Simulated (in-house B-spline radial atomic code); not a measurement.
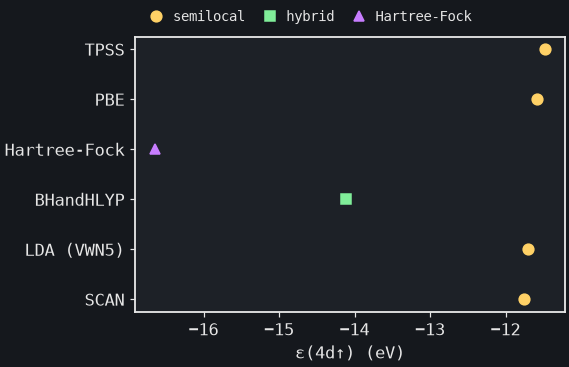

Mo⁺ (Z = 42, 41 electrons); electrons: [Kr] 4d5 (high spin). All runs are non-relativistic, spin-polarised and spherical, computed with an in-house B-spline radial code. Hartree-Fock is the average over the configuration. The plot shows the eigenvalue (eV) of the 4d up orbital by 6 methods.

Question: Rank the methods.

Answer: The deepest is Hartree-Fock (−16.6) and the shallowest TPSS (−11.5), a spread of 5.17 eV. In order (eV): Hartree-Fock (−16.6), BHandHLYP (−14.1), SCAN (−11.7), LDA (VWN5) (−11.7), PBE (−11.6), TPSS (−11.5). On the whole, exact exchange removes self-interaction and deepens occupied levels.

Run times: 6 timed runs behind this took 0.21 to 0.42 s of wall time each (median 0.34 s), on one thread (processor not recorded).
